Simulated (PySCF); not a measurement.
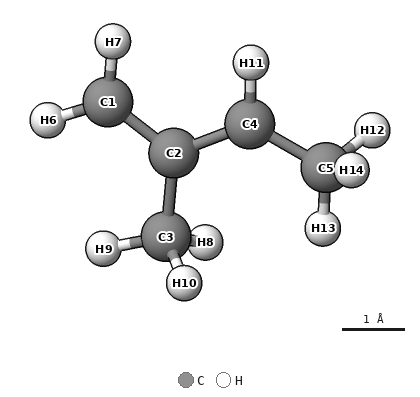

Fig. 1: The structure as given in the input (ball-and-stick view, seen at a tilt; atoms are numbered from 1 in the order of the input). Bond lengths as drawn: C–C 1.37 to 1.49 Å and C–H 1.08 to 1.10 Å.

## Run report: C₅H₉ (charge +1), spin–spin coupling calculation

C₅H₉, charge +1, SMILES C=C(C)[CH+]C, computed with PW91/def2-TZVP indirect spin-spin coupling, non-relativistic, IEF-PCM dimethylsulfoxide (PySCF 2.14.0).

The geometry comes from this level: GFN2-xTB. It belongs to a series of runs on one base structure; here: solvent dimethylsulfoxide; PW91/def2-TZVP; aux def2-universal-jkfit. Figures and captions count atoms from 1; the log counts them from 0 in places.

**Input**
```
{"job": {"kind": "j", "xc": "PW91", "basis": "def2-TZVP", "solvent": "dimethylsulfoxide", "scf": {"aux": "def2-universal-jkfit"}}, "charge": 1, "multiplicity": 1}
C     -1.562040     1.213284     0.031669
C     -0.610461     0.252301     0.234182
C     -0.974070    -1.179115     0.448481
C      0.737094     0.665041     0.232054
C      1.881001    -0.178845     0.422747
H     -2.613869     0.968421     0.019321
H     -1.307230     2.251066    -0.123192
H     -0.529669    -1.807007    -0.321776
H     -2.050498    -1.314097     0.417817
H     -0.614313    -1.526176     1.415593
H      0.930358     1.722042     0.071657
H      2.574136    -0.049613    -0.420357
H      1.655362    -1.229875     0.574978
H      2.483521     0.212101     1.254686
```

The first line tells a small driver script what to run in PySCF; the rest is the geometry in Å.

Run on 1 CPU thread, shared host.

Run as:
```bash
OMP_NUM_THREADS=1 python <driver script> task.json out
```

**Log**
```
final grid: 104392 points
cycle   1  E = -195.6419485751  dE =  4.270e-01  |g| = 4.638e-01  |ddm| = 2.672e+00
cycle   2  E = -195.5755988013  dE =  6.635e-02  |g| = 6.775e-01  |ddm| = 6.848e-01
cycle   3  E = -195.6868901225  dE = -1.113e-01  |g| = 1.527e-01  |ddm| = 4.557e-01
cycle   4  E = -195.6914186594  dE = -4.529e-03  |g| = 8.951e-02  |ddm| = 1.507e-01
cycle   5  E = -195.6937427199  dE = -2.324e-03  |g| = 2.311e-02  |ddm| = 6.716e-02
cycle   6  E = -195.6938769949  dE = -1.343e-04  |g| = 4.367e-03  |ddm| = 1.540e-02
cycle   7  E = -195.6938809892  dE = -3.994e-06  |g| = 1.387e-03  |ddm| = 3.519e-03
cycle   8  E = -195.6938814829  dE = -4.937e-07  |g| = 3.229e-04  |ddm| = 1.062e-03
cycle   9  E = -195.6938815102  dE = -2.724e-08  |g| = 7.983e-05  |ddm| = 2.862e-04
cycle  10  E = -195.6938815117  dE = -1.560e-09  |g| = 3.022e-05  |ddm| = 6.680e-05
cycle  11  E = -195.6938815119  dE = -2.160e-10  |g| = 3.421e-06  |ddm| = 1.883e-05
converged SCF energy = -195.6938815119

Indirect spin-spin couplings (Hz)
  i      j    bonds     total        FC       PSO       DSO        SD
  0 C    1 C    1     52.300    60.060    -7.931     0.172         -
  0 C    2 C    2      4.128     4.654    -0.476    -0.050         -
  0 C    3 C    2      8.836     6.999     1.874    -0.037         -
  0 C    4 C    3      3.807     3.165     0.732    -0.089         -
  0 C    5 H    1    152.927   153.619    -1.146     0.454         -
  0 C    6 H    1    152.680   153.425    -1.210     0.466         -
  0 C    7 H    3      3.817     4.004     0.216    -0.403         -
  0 C    8 H    3      6.070     6.538    -0.479     0.011         -
  0 C    9 H    3      3.827     4.014     0.216    -0.403         -
  0 C   10 H    3      4.790     4.613     0.164     0.013         -
  0 C   11 H    4      2.568     2.669     0.198    -0.299         -
  0 C   12 H    4     -0.225    -0.370     0.471    -0.326         -
  0 C   13 H    4      2.602     2.704     0.196    -0.299         -
  1 C    2 C    1     35.092    36.262    -1.384     0.215         -
  1 C    3 C    1     42.214    48.307    -6.314     0.221         -
  1 C    4 C    2      2.035     2.490    -0.428    -0.026         -
  1 C    5 H    2      1.729     3.212    -1.087    -0.396         -
  1 C    6 H    2      0.804     2.360    -1.128    -0.428         -
  1 C    7 H    2     -4.639    -4.595     0.045    -0.089         -
  1 C    8 H    2     -3.069    -2.705    -0.233    -0.131         -
  1 C    9 H    2     -4.620    -4.575     0.045    -0.090         -
  1 C   10 H    2      3.549     4.742    -0.919    -0.274         -
  1 C   11 H    3      1.292     1.448     0.166    -0.322         -
  1 C   12 H    3      5.851     6.128    -0.331     0.054         -
  1 C   13 H    3      1.101     1.255     0.164    -0.319         -
  2 C    3 C    2      3.839     4.062    -0.197    -0.026         -
  2 C    4 C    3      2.542     2.635    -0.095     0.003         -
  2 C    5 H    3      4.477     4.608    -0.093    -0.038         -
  2 C    6 H    3      7.928     8.147     0.294    -0.514         -
  2 C    7 H    1    116.860   114.816     1.371     0.674         -
  2 C    8 H    1    119.478   117.522     1.302     0.654         -
  2 C    9 H    1    116.926   114.882     1.370     0.673         -
  2 C   10 H    3      4.401     4.597     0.301    -0.498         -
  2 C   12 H    4      0.228     0.161    -0.230     0.296         -
  3 C    4 C    1     31.298    36.756    -5.616     0.158         -
  3 C    5 H    3     10.369    10.510     0.379    -0.520         -
  3 C    6 H    3      6.113     5.799     0.290     0.024         -
  3 C    7 H    3      1.195     1.476    -0.211    -0.070         -
  3 C    8 H    3      8.284     8.365     0.400    -0.480         -
  3 C    9 H    3      1.192     1.472    -0.210    -0.070         -
  3 C   10 H    1    152.481   153.470    -1.688     0.699         -
  3 C   11 H    2     -3.184    -2.648    -0.312    -0.224         -
  3 C   12 H    2     -4.893    -3.658    -0.927    -0.307         -
  3 C   13 H    2     -3.217    -2.703    -0.294    -0.221         -
  4 C    5 H    4      2.416     2.459     0.312    -0.355         -
  4 C    6 H    4      0.931     0.851     0.349    -0.270         -
  4 C    7 H    4      0.268     0.304    -0.125     0.090         -
  4 C    8 H    4      1.292     1.384     0.259    -0.350         -
  4 C    9 H    4      0.262     0.298    -0.124     0.089         -
  4 C   10 H    2      2.778     3.622    -0.455    -0.389         -
  4 C   11 H    1    113.190   111.062     1.493     0.635         -
  4 C   12 H    1    128.924   127.205     1.065     0.654         -
  4 C   13 H    1    112.920   110.780     1.503     0.636         -
  5 H    6 H    2      0.156     0.771     2.956    -3.571         -
  5 H    7 H    4     -1.679    -1.445     0.976    -1.211         -
  5 H    9 H    4     -1.683    -1.448     0.978    -1.212         -
  5 H   10 H    4      0.937     1.337     1.366    -1.766         -
  5 H   11 H    5     -4.294    -4.015     0.971    -1.250         -
  5 H   12 H    5     -0.226    -0.015     0.916    -1.127         -
  5 H   13 H    5     -4.401    -4.122     0.970    -1.249         -
  6 H    7 H    4     -1.331    -0.928     1.355    -1.758         -
  6 H    8 H    4      0.201     0.707     1.208    -1.713         -
  6 H    9 H    4     -1.322    -0.919     1.354    -1.757         -
  6 H   10 H    4      1.207     0.817    -1.279     1.669         -
  6 H   11 H    5     -4.169    -4.023     0.638    -0.784         -
  6 H   12 H    5     -0.217     0.006     1.062    -1.285         -
  6 H   13 H    5     -4.252    -4.106     0.639    -0.786         -
  7 H    8 H    2    -12.144   -11.920     2.387    -2.611         -
  7 H    9 H    2    -15.409   -15.222     2.349    -2.535         -
  7 H   10 H    4     -1.154    -0.729     1.248    -1.672         -
  7 H   11 H    5     -0.665    -0.617     0.193    -0.240         -
  7 H   12 H    5      0.256    -0.087    -1.517     1.861         -
  7 H   13 H    5     -1.382    -1.166     0.907    -1.123         -
  8 H    9 H    2    -12.141   -11.917     2.387    -2.612         -
  8 H   10 H    4      0.699     1.091     1.453    -1.844         -
  8 H   11 H    5     -0.325    -0.042     1.127    -1.409         -
  8 H   12 H    5     -0.334    -0.121     0.889    -1.102         -
  8 H   13 H    5     -0.326    -0.044     1.124    -1.405         -
  9 H   10 H    4     -1.145    -0.722     1.246    -1.670         -
  9 H   11 H    5     -1.379    -1.161     0.913    -1.131         -
  9 H   12 H    5      0.265    -0.075    -1.496     1.836         -
  9 H   13 H    5     -0.704    -0.662     0.174    -0.217         -
 10 H   11 H    3      3.032     3.124     0.569    -0.660         -
 10 H   12 H    3     13.186    14.128     2.111    -3.053         -
 10 H   13 H    3      2.915     3.007     0.582    -0.674         -
 11 H   12 H    2     -8.520    -8.218     2.511    -2.812         -
 11 H   13 H    2    -29.827   -29.791     2.058    -2.093         -
 12 H   13 H    2     -8.854    -8.553     2.508    -2.809         -
```

**Key numbers**

- outcome: converged
- total energy: −195.693882 hartree
- HOMO: −8.34 eV
- LUMO: −5.34 eV
- wall time: 12 s
- peak memory: 0.71 GiB

**Notes**

Settings chosen away from the usual ones: solvent dimethylsulfoxide; PW91/def2-TZVP; aux def2-universal-jkfit.

Hardware used: one thread of Arm Neoverse V2. The machine was shared with other jobs.
